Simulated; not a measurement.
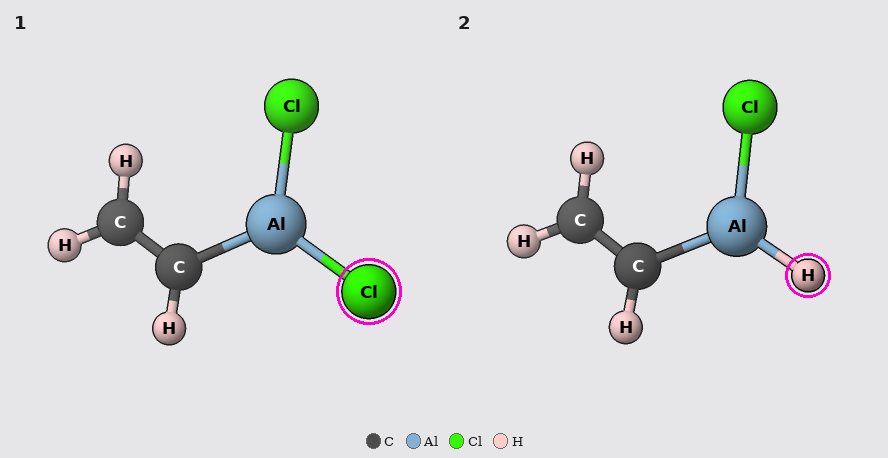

2 molecules with one skeleton, seen from the same side and at one scale; the atom that differs is circled. Each species is neutral and a spin singlet. Computed geometries: PBE0-D4/def2-TZVP optimisations, one conformation each. Properties computed with an electronic-structure code.

One atom differs, called X below: Cl in panel 1, H in panel 2. Their formulas are C2H3AlCl2 (`C=[CH][Al]([Cl])[Cl]`), C2H4AlCl (`C=[CH][AlH][Cl]`).

**In which is the dipole moment larger (r2SCAN-D4/def2-TZVPP)?**

In panel 1 (X = Cl).

**In which is the length of X–Al larger (PBE0-D4/def2-TZVP)?**

In panel 1 (X = Cl).

Give the values. With PBE0-D4/def2-TZVP: length of X–Al (Å), angle C–Al–X (°). With r2SCAN-D4/def2-TZVPP: dipole moment (D), HOMO energy (Kohn–Sham orbital) (eV), HOMO–LUMO gap (eV).

| quantity | 1 (Cl) | 2 (H) | 2 − 1 |
| --- | --- | --- | --- |
| length of X–Al (Å) | 2.086 | 1.576 | −0.510 |
| angle C–Al–X (°) | 122.3 | 125.7 | +3.4 |
| dipole moment (D) | 2.16 | 1.81 | −0.35 |
| HOMO energy (Kohn–Sham orbital) (eV) | −7.63 | −7.27 | +0.36 |
| HOMO–LUMO gap (eV) | 5.35 | 4.98 | −0.37 |

Wall-clock times with 8 atoms in the input: r2SCAN-D4/def2-TZVPP single point (2 runs), 5.5 to 11 s each; PBE0-D4/def2-TZVP relaxation (2 runs), 25 to 58 s each. They ran on 2 threads (processor not recorded). The times give a sense of scale, and aren't a controlled comparison. The program was a development build.
